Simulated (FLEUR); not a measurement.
# 1 ML Fe on Ag(111), fcc site, 2 substrate layers: anisotropy, exchange couplings and Dzyaloshinskii–Moriya interaction by force theorems

Wanted: anisotropy, exchange couplings and Dzyaloshinskii–Moriya interaction for 1 ML Fe on Ag(111), fcc site, 2 substrate layers, with the cost of each step.

Calculated with FLEUR MaX-R8.1; LDA (VWN); all-electron FLAPW film, Dirac cores, scalar-relativistic bands.

## 1. The structure

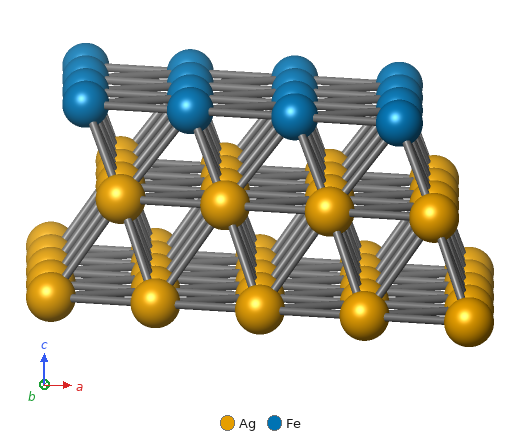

The starting structure, seen nearly edge on (silver orange, iron blue). 4×4×1 cells are drawn. Some periodic images of atoms are drawn too.

The cell holds 3 atoms: 2 Ag and 1 Fe. Cell: a = 2.889 Å, b = 2.889 Å, c = 18.488 Å, α = 90.0°, β = 90.0°, γ = 120.0°. Pseudomorphic film on a typed substrate lattice, hard-sphere layer spacings, unrelaxed. Vacuum lies along c.

As a file:

```xyz
3
Lattice="2.8889 0.0000 0.0000 -1.4444 2.5018 0.0000 0.0000 0.0000 18.4876" Properties=species:S:1:pos:R:3
Ag    0.0000    0.0000    7.0000
Ag    1.4444    0.8339    9.3588
Fe    0.0000    1.6679   11.4876
```

## 2. The magnetic state

The force theorems are single passes in this state's potential, so it has to be converged first.

No symmetry is used, so that later steps may turn the spins freely; k and −k are joined. FLEUR takes the sheet as a true film: the images along c are dropped, heights are typed in bohr, and the vacuum on both sides is semi-infinite. inpgen writes inp.xml from crystal.txt; cutoffs, mixing, functional, smearing and local orbitals are then set in the file. The k list scf (kpts.xml, not shown) is a Γ-centred 12×12×1 mesh; where the ranks do not divide the number of points, some are split in two of half the weight.

inp.xml

```
<?xml version="1.0" encoding="UTF-8" standalone="no"?>
<fleurInput fleurInputVersion="0.39">
   <comment>
      FeAg2
   </comment>
   <calculationSetup>
      <cutoffs Kmax="3.6" Gmax="10.8" GmaxXC="10.8" numbands="0"/>
      <scfLoop itmax="120" minDistance="0.00002" maxIterBroyd="15" imix="Anderson" alpha="0.03" precondParam="0.0" spinf="2.0" sdNocoIR="T"/>
      <coreElectrons ctail="F" frcor="F" kcrel="0" coretail_lmax="0"/>
      <xcFunctional name="vwn" relativisticCorrections="F"/>
      <magnetism jspins="2" l_noco="F" l_ss="F">
         <qss>0.0 0.0 0.0</qss>
         <mtNocoParams l_mperp="F" l_mtNocoPot="F" l_relaxSQA="F" mag_mixing_scheme="0" mix_RelaxWeightOffD="1.0" l_constrained="F" mix_constr="1.0"/>
         <sourceFreeMag l_sourceFree="F" l_scaleMag="F" mag_scale="1.0"/>
      </magnetism>
      <soc l_soc="F" theta="0.0" phi="0.0" spav="F"/>
      <expertModes spex="0" secvar="F"/>
      <geometryOptimization l_f="F" forcealpha="1.0" forcemix="BFGS" epsdisp="0.00001" epsforce="0.00001"/>
      <ldaU l_linMix="F" mixParam="0.05" spinf="1.0"/>
   </calculationSetup>
   <cell>
      <bzIntegration valenceElectrons="50.0" mode="hist" fermiSmearingEnergy="0.00293995">
         <kPointListSelection listName="scf"/>
         <xi:include xmlns:xi="http://www.w3.org/2001/XInclude" href="kpts.xml"> </xi:include>
      </bzIntegration>
      <xi:include xmlns:xi="http://www.w3.org/2001/XInclude" href="sym.xml"> </xi:include>
      <filmLattice scale="1.0" dVac="14.14" dTilda="16.64">
         <bravaisMatrixFilm>
            <row-1>    5.4592016751835271    -0.0000005234163420</row-1>
            <row-2>   -2.7296003842937093     4.7278075968099076</row-2>
         </bravaisMatrixFilm>
         <vacuumEnergyParameters vacuum="1" spinUp="-.25" spinDown="-.25"/>
         <vacuumEnergyParameters vacuum="2" spinUp="-.25" spinDown="-.25"/>
      </filmLattice>
   </cell>
   <atomSpecies>
      <species name="Silver (Ag)" element="Ag" atomicNumber="47">
         <mtSphere radius="2.43" gridPoints="803" logIncrement="0.016"/>
         <atomicCutoffs lmax="10" lnonsphr="8"/>
         <electronConfig flipSpins="F">
            <coreConfig>(1s1/2) (2s1/2) (2p1/2) (2p3/2) (3s1/2) (3p1/2) (3p3/2) (4s1/2) (3d3/2) (3d5/2)</coreConfig>
            <valenceConfig>(4p1/2) (4p3/2) (5s1/2) (4d3/2) (4d5/2)</valenceConfig>
            <stateOccupation state="(5s1/2)" spinUp="0.500000" spinDown="0.500000"/>
         </electronConfig>
         <energyParameters s="5" p="5" d="4" f="4"/>
         <lo type="SCLO" l="1" n="4" eDeriv="0"/>
      </species>
      <species name="Iron (Fe) 2.801" element="Fe" atomicNumber="26">
         <mtSphere radius="2.43" gridPoints="803" logIncrement="0.015"/>
         <atomicCutoffs lmax="10" lnonsphr="8"/>
         <electronConfig flipSpins="F">
            <coreConfig>(1s1/2) (2s1/2) (2p1/2) (2p3/2)</coreConfig>
            <valenceConfig>(3s1/2) (3p1/2) (3p3/2) (4s1/2) (3d3/2) (3d5/2)</valenceConfig>
            <stateOccupation state="(3d3/2)" spinUp="1.4005" spinDown="0.9995"/>
            <stateOccupation state="(3d5/2)" spinUp="3.0" spinDown="0.6"/>
         </electronConfig>
         <energyParameters s="4" p="4" d="3" f="4"/>
         <lo type="SCLO" l="0" n="3" eDeriv="0"/>
         <lo type="SCLO" l="1" n="3" eDeriv="0"/>
      </species>
   </atomSpecies>
   <atomGroups>
      <atomGroup species="Silver (Ag)">
         <filmPos label="                   1">.0000000000 .0000000000 -4.2402180159</filmPos>
         <force calculate="T" relaxXYZ="TTT"/>
         <nocoParams  alpha="0.0" beta="0.0"/>
      </atomGroup>
      <atomGroup species="Silver (Ag)">
         <filmPos label="                   2">-1.000/3.000 1.000/3.000 .2172007300</filmPos>
         <force calculate="T" relaxXYZ="TTT"/>
         <nocoParams  alpha="0.0" beta="0.0"/>
      </atomGroup>
      <atomGroup species="Iron (Fe) 2.801">
         <filmPos label="                   3">1.000/3.000 -1.000/3.000 4.2402180159</filmPos>
         <force calculate="T" relaxXYZ="TTT"/>
         <nocoParams  alpha="0.0" beta="0.0"/>
      </atomGroup>
   </atomGroups>
   <output dos="F" band="F" slice="F">
      <bandDOS minEnergy="-.5*Htr" maxEnergy="0.5*Htr" sigma="0.015" storeEVData="T"/>
      <plotting iplot="0" polar="F">
         <plot TwoD="T" vec1="  1.0  0.0  0.0" vec2="  0.0  1.0  0.0" vec3="  0.0  0.0  1.0" zero="  0.0  0.0 -0.5" file="plot"/>
      </plotting>
      <moessbauerParams electricFieldGradient="F" isomerShift="F" coreHyperfine="F" valenceHyperfine="F"/>
   </output>
</fleurInput>
```

crystal.txt

```
FeAg2
&input film=T cartesian=F /
2.88888511627  -0.00000027698  0.00000000000
-1.44444231826  2.50184803780  0.00000000000
0.00000000000  0.00000000000  1.00000000000
1.8897261246
1.0 1.0 1.0

3
47 0.00000000000  0.00000000000  -4.24021801589
47 0.66666666667  0.33333333333  0.21720073004
26 0.33333333333  0.66666666667  4.24021801589 : 2.801

&kpt div1=12 div2=12 div3=1 gamma=T /
```

The run is started by

```bash
> OMP_NUM_THREADS=1 inpgen -f crystal.txt -nosym -noco > inpgen.log  # inp.xml is then edited as shown
> OMP_NUM_THREADS=1 mpirun -n 4 fleur_MPI > fleur.log
```

Output:

```text
Welcome to FLEUR        (www.flapw.de)
      MaX-Release 8.1          (www.max-centre.eu)

 ========== k-point set info ==========
 Selected k-point list: scf
 k-point list type: mesh
 0 x 0 x 0
 Number of k points: 76

 ------------Calculation Setup---------------------------
 Number of MPI-tasks      :            4
 Number of PE/node        :            4
 Number of OMP-threads    :            1
 k-points in parallel     :            4
 pe's per k-point         :            1
 No of k-point loops      :           19
 Eigenvalue solver        :       lapack
 Number of basis functions:          367
 Approximate size of matrices (H+S) per k-point:         0.004 GB
 --------------------------------------------------------
 Iteration:     1   Distance:      48.18880050 me/bohr^3
 Iteration:     2   Distance:      19.03065948 me/bohr^3
 Iteration:     3   Distance:       9.78740061 me/bohr^3
 Iteration:     4   Distance:       9.20388942 me/bohr^3
 Iteration:     5   Distance:       5.36424544 me/bohr^3
 Iteration:     6   Distance:       5.63317202 me/bohr^3
 Iteration:     7   Distance:       4.72680566 me/bohr^3
 Iteration:     8   Distance:       3.99356821 me/bohr^3
 Iteration:     9   Distance:       2.67978309 me/bohr^3
 Iteration:    10   Distance:       2.07466166 me/bohr^3
[... 15 iterations left out ...]
 Iteration:    26   Distance:       0.00048321 me/bohr^3
 Iteration:    27   Distance:       0.00050555 me/bohr^3
 Iteration:    28   Distance:       0.00019410 me/bohr^3
 Iteration:    29   Distance:       0.00010349 me/bohr^3
 Iteration:    30   Distance:       0.00006678 me/bohr^3
 Iteration:    31   Distance:       0.00007132 me/bohr^3
 Iteration:    32   Distance:       0.00005570 me/bohr^3
 Iteration:    33   Distance:       0.00003100 me/bohr^3
 Iteration:    34   Distance:       0.00002203 me/bohr^3
 Iteration:    35   Distance:       0.00000990 me/bohr^3

 ********************************************************************
 Run finished successfully
 Stop message:
   all done
 ********************************************************************

--- out.xml (last complete iteration) ---
<iteration numberForCurrentRun="   35" overallNumber="   35">
         [... left out ...]
         <bandgap value="0.0000000000" units="eV"/>
         <sumValenceSingleParticleEnergies value="-55.1526368932" units="Htr"/>
         <FermiEnergy value="-0.1753976141" units="Htr"/>
         <valenceDensity>
            <mtCharges spin="1">
               <mtCharge atomType="1" total="7.7780266" s="0.1878276" p="3.0841563" d="4.4982142" f="0.0060456"/>
               <mtCharge atomType="2" total="7.8238044" s="0.1883390" p="3.1227343" d="4.5001291" f="0.0097968"/>
               <mtCharge atomType="3" total="8.9073687" s="1.2060142" p="3.1200335" d="4.5726203" f="0.0064945"/>
            </mtCharges>
            <mtCharges spin="2">
               <mtCharge atomType="1" total="7.7696225" s="0.1862263" p="3.0795174" d="4.4960827" f="0.0060290"/>
               <mtCharge atomType="2" total="7.7965170" s="0.2003079" p="3.1323702" d="4.4527150" f="0.0088209"/>
               <mtCharge atomType="3" total="5.8634506" s="1.1933454" p="3.1172405" d="1.5451922" f="0.0058322"/>
            </mtCharges>
            <spinDependentCharge spin="1" total="26.5526121" interstitial="1.9427031" mtSpheres="24.5091996" vacuum1="0.0513598" vacuum2="0.0493497"/>
            <spinDependentCharge spin="2" total="23.4473881" interstitial="1.9249333" mtSpheres="21.4295901" vacuum1="0.0471605" vacuum2="0.0457042"/>
            <totalCharge value="50.0000002437"/>
         </valenceDensity>
         [... left out ...]
         <allElectronCharges>
            <spinDependentCharge spin="1" total="61.5526122" interstitial="1.9437226" mtSpheres="59.5081800" vacuum1="0.0513598" vacuum2="0.0493497"/>
            <spinDependentCharge spin="2" total="58.4473881" interstitial="1.9259539" mtSpheres="56.4285695" vacuum1="0.0471605" vacuum2="0.0457042"/>
            <totalCharge value="120.0000002518"/>
         </allElectronCharges>
         <magneticMomentsInMTSpheres units="muBohr">
            <globalMagMoment atomType="1" vec="0.00000   0.00000   0.00840"/>
            <localMagMoment atomType="1" vec="0.00000   0.00000   0.00840"/>
            <globalMagMoment atomType="2" vec="0.00000   0.00000   0.02729"/>
            <localMagMoment atomType="2" vec="0.00000   0.00000   0.02729"/>
            <globalMagMoment atomType="3" vec="0.00000   0.00000   3.04392"/>
            <localMagMoment atomType="3" vec="0.00000   0.00000   3.04392"/>
         </magneticMomentsInMTSpheres>
         <moessbauerParams unitsHFF="kG" unitsIS="e/bohr^3" unitsEFG="Htr/bohr^2">
         </moessbauerParams>
         <totalEnergy value="   -11895.4138169641" units="Htr">
            <sumOfEigenvalues value="    -7147.8824235293">
               <coreElectrons value="-7092.7297866361"/>
               <valenceElectrons value="-55.1526368932"/>
            </sumOfEigenvalues>
            <densityCoulombPotentialIntegral value="-19095.2575693396"/>
            <densityEffectivePotentialIntegral value="-19549.5292900043"/>
            <chargeDenXCDenIntegral value="-342.7080165696"/>
            <FockExchangeEnergyValence value="0.0000000000"/>
            <FockExchangeEnergyCore value="0.0000000000"/>
            <atomTypeDependentContributions atomType="1">
               <electronNucleiInteractionDifferentMTs value="6432.1354694229"/>
               <MadelungTerm value="-10.3482402665"/>
            </atomTypeDependentContributions>
            <atomTypeDependentContributions atomType="2">
               <electronNucleiInteractionDifferentMTs value="6432.7673371642"/>
               <MadelungTerm value="-9.3619421139"/>
            </atomTypeDependentContributions>
            <atomTypeDependentContributions atomType="3">
               <electronNucleiInteractionDifferentMTs value="1517.5124387236"/>
               <MadelungTerm value="-4.5984545086"/>
            </atomTypeDependentContributions>
            <tkbTimesEntropy value="0.0027047393"/>
            <freeEnergy value="-11895.4165217034"/>
            <extrapolationTo0K value="-11895.4151693338"/>
         </totalEnergy>
         <densityConvergence units="me/bohr^3">
            <chargeDensity spin="1" distance="0.0000059520"/>
            <chargeDensity spin="2" distance="0.0000065424"/>
            <overallChargeDensity distance="0.0000098965"/>
            <spinDensity distance="0.0000076498"/>
         </densityConvergence>
      </iteration>
```

Elapsed: 2.5 min, on 4 MPI ranks of Intel Xeon 6975P-C (Granite Rapids), shared host; peak memory 1 GiB; 10 min of CPU time.

Spin moment in the muffin-tin sphere by atom:

```tsv
atom	spin moment in the muffin-tin sphere (μB)
Ag1	0.01
Ag2	0.03
Fe3	3.04
```

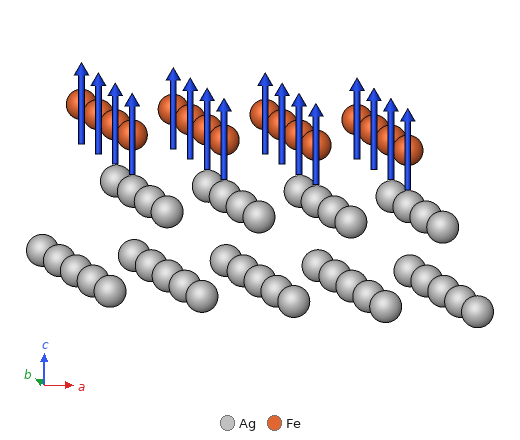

Spin moment in the muffin-tin sphere as arrows, the longest 3.04 μB. Up and down stand for the sign. Arrows give size and sign along the axis of quantisation, drawn up and down the page. 4×4×1 cells are drawn. Some periodic images of atoms are drawn too.

This step gave:

```
free energy                                                       : -323690.7735 eV
program's band gap on this mesh (in a metal only a level spacing) : 0 eV
magnetization                                                     : 3.105 μB
final state                                                       : ferromagnetic
```

After 35 cycles the largest moment stands at 3.04 μB.

## 3. Energy against the direction of the moments, rung 1

Anisotropy is a small difference, so it is taken from sums over occupied states at a frozen potential, where most errors cancel.

One pass with spin–orbit coupling for each direction, from the saved density. The k list mae (kpts.xml, not shown) is a Γ-centred 19×19×1 mesh.

Edit inp.xml of step 2 so:

```diff
@@ -6,4 +6,4 @@
    <calculationSetup>
-      <cutoffs Kmax="3.6" Gmax="10.8" GmaxXC="10.8" numbands="0"/>
-      <scfLoop itmax="120" minDistance="0.00002" maxIterBroyd="15" imix="Anderson" alpha="0.03" precondParam="0.0" spinf="2.0" sdNocoIR="T"/>
+      <cutoffs Kmax="3.6" Gmax="10.8" GmaxXC="10.8" numbands="74"/>
+      <scfLoop itmax="1" minDistance="0.00002" maxIterBroyd="15" imix="Anderson" alpha="0.03" precondParam="0.0" spinf="2.0" sdNocoIR="T"/>
       <coreElectrons ctail="F" frcor="F" kcrel="0" coretail_lmax="0"/>
@@ -15,3 +15,3 @@
       </magnetism>
-      <soc l_soc="F" theta="0.0" phi="0.0" spav="F"/>
+      <soc l_soc="T" theta="0.0" phi="0.0" spav="F"/>
       <expertModes spex="0" secvar="F"/>
@@ -22,3 +22,3 @@
       <bzIntegration valenceElectrons="50.0" mode="hist" fermiSmearingEnergy="0.00293995">
-         <kPointListSelection listName="scf"/>
+         <kPointListSelection listName="mae"/>
          <xi:include xmlns:xi="http://www.w3.org/2001/XInclude" href="kpts.xml"> </xi:include>
@@ -85,2 +85,5 @@
    </output>
+   <forceTheorem>
+      <MAE theta="0.0 1.5707963 1.5707963 0.7853982" phi="0.0 0.0 1.5707963 0.0"/>
+   </forceTheorem>
 </fleurInput>
```

The run is started by

```bash
> OMP_NUM_THREADS=1 mpirun -n 4 fleur_MPI -warn_only > fleur.log
```

Output:

```text
[banner, memory and clock lines left out]
Welcome to FLEUR        (www.flapw.de)
      MaX-Release 8.1          (www.max-centre.eu)
 numbands is too small. Setting parameter to default value.
 changed numbands (input%neig) to           78
 numbands is too small. Setting parameter to default value.
 changed numbands (input%neig) to           78
 numbands is too small. Setting parameter to default value.
 changed numbands (input%neig) to           78
 numbands is too small. Setting parameter to default value.
 changed numbands (input%neig) to           78

 ========== k-point set info ==========
 Selected k-point list: mae
 k-point list type: mesh
 0 x 0 x 0
 Number of k points: 364

 [... set-up left out ...]
 ********************************************************************
 Run finished successfully
 Stop message:
   Forcetheorem MAE
 ********************************************************************

--- out.xml (force theorem) ---
<Forcetheorem_MAE Angles="4" units="Htr">
            <Angle theta="0.0000000" phi="0.0000000" ev-sum="-55.162144794"/>
            <Angle theta="1.5707963" phi="0.0000000" ev-sum="-55.162129517"/>
            <Angle theta="1.5707963" phi="1.5707963" ev-sum="-55.162129478"/>
            <Angle theta="0.7853982" phi="0.0000000" ev-sum="-55.162137060"/>
         </Forcetheorem_MAE>
```

Wall time 65 s (4 MPI ranks); peak memory 1.1 GiB; 4.3 min of CPU time.

Anisotropy energies, by row:

```tsv
axis	x	y	z	band energy less the first axis' (meV a cell)
z	0	0	1	0
x	1	0	0	0.4157
y	0	1	0	0.4168
45 degrees from z toward x	0.7071	0	0.7071	0.2105
```

Shape anisotropy is not in these numbers.

## 4. Anisotropy by the force theorem, rung 2

A second rung shows how far the first can be trusted.

The k list mae (kpts.xml, not shown) is a Γ-centred 26×26×1 mesh.

Edit inp.xml of step 3 so:

```diff
@@ -6,3 +6,3 @@
    <calculationSetup>
-      <cutoffs Kmax="3.6" Gmax="10.8" GmaxXC="10.8" numbands="74"/>
+      <cutoffs Kmax="3.6" Gmax="10.8" GmaxXC="10.8" numbands="134"/>
       <scfLoop itmax="1" minDistance="0.00002" maxIterBroyd="15" imix="Anderson" alpha="0.03" precondParam="0.0" spinf="2.0" sdNocoIR="T"/>
```

Output:

```text
[banner, memory and clock lines left out]
Welcome to FLEUR        (www.flapw.de)
      MaX-Release 8.1          (www.max-centre.eu)

 ========== k-point set info ==========
 Selected k-point list: mae
 k-point list type: mesh
 0 x 0 x 0
 Number of k points: 676

 [... set-up left out ...]
 ********************************************************************
 Run finished successfully
 Stop message:
   Forcetheorem MAE
 ********************************************************************

--- out.xml (force theorem) ---
<Forcetheorem_MAE Angles="4" units="Htr">
            <Angle theta="0.0000000" phi="0.0000000" ev-sum="-55.164318636"/>
            <Angle theta="1.5707963" phi="0.0000000" ev-sum="-55.164306171"/>
            <Angle theta="1.5707963" phi="1.5707963" ev-sum="-55.164306112"/>
            <Angle theta="0.7853982" phi="0.0000000" ev-sum="-55.164312251"/>
         </Forcetheorem_MAE>
```

Run time: 3.6 min. Hardware: 4 MPI ranks; peak memory 2.5 GiB; 14 min of CPU time.

Anisotropy energies, by row:

```tsv
axis	x	y	z	band energy less the first axis' (meV a cell)
z	0	0	1	0
x	1	0	0	0.3392
y	0	1	0	0.3408
45 degrees from z toward x	0.7071	0	0.7071	0.1737
```

(Continued in part 2 of 3.)

[Logs and program files are shortened in this print: banners, set-up blocks, solver, clock and traceback lines can be left out without a mark of their own.]

[Logs are printed without paths, hosts, clocks, repeated set-up lines and the standing remarks that a program may print on its own settings, such as how far it seeks lower states.]

[Hosts, paths, dates, database ids (printed as entryN), source tags and the programs' standing remarks are cut or masked in the printed files.]

[Where a cell is said to come from a database of computed structures, the database is the Materials Project.]
